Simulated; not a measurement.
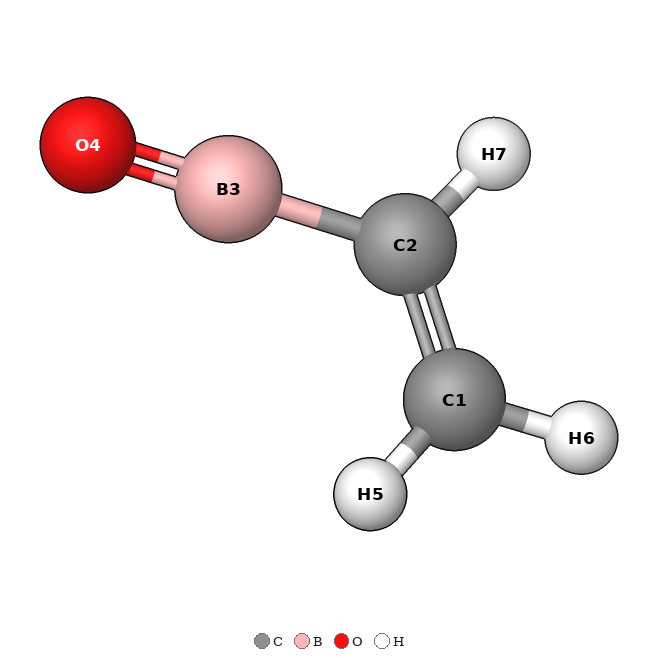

The atoms are numbered. The computed structure is the end point of a PBE0-D4/def2-TZVP optimisation. No frequency run is at hand to confirm it as a minimum.

Estimate the angles C2–C1–H5, C2–C1–H6, H5–C1–H6, C1–C2–B3, C1–C2–H7, B3–C2–H7, C2–B3–O4.

```json
{"angle": "C2–C1–H5", "degrees": "121.9"}
{"angle": "C2–C1–H6", "degrees": "121.5"}
{"angle": "H5–C1–H6", "degrees": "116.6"}
{"angle": "C1–C2–B3", "degrees": "122.2"}
{"angle": "C1–C2–H7", "degrees": "119.5"}
{"angle": "B3–C2–H7", "degrees": "118.3"}
{"angle": "C2–B3–O4", "degrees": "180.0"}
```

The PBE0-D4/def2-TZVP relaxation behind this (7 atoms in its input) took 12 s of wall time on 2 threads of Arm Neoverse V2. The host was shared, so the time is rough. The program was a development build.
